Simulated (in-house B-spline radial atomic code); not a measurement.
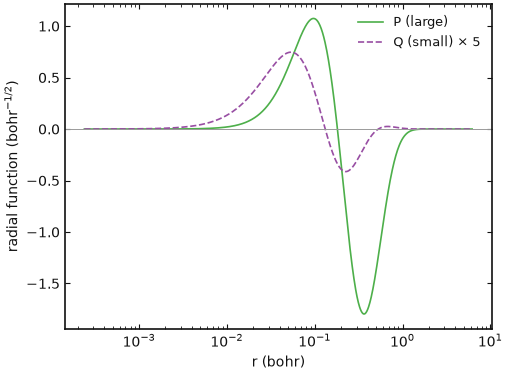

System: the Po²⁵⁺ ion, configuration [Kr] 4d9 4f13 7s1 (4d3/2: 4, 4d5/2: 5, 4f5/2: 5, 4f7/2: 8). Level of theory: Dirac-Hartree-Fock, average of configuration, Fermi nucleus, basis-set limit. Computed with an in-house B-spline radial code.

The plot shows the large and small radial components of one occupied spinor.

Which spinor (n, l, j) is it?

Answer. It is 4d3/2. The spinor has κ = 2: the large component has l = 2 and 1 radial node (r = 0.182 bohr), the small one has l = 1. The small component carries 0.23 % of the norm; ⟨r⟩ = 0.394 bohr and the eigenvalue is −1193 eV. The nodes of P give n − l − 1 and its extent picks the shell; Q has as many nodes as P for κ < 0 and one more for κ > 0.

The run behind this took 1.1 s of wall time on one thread (processor not recorded).
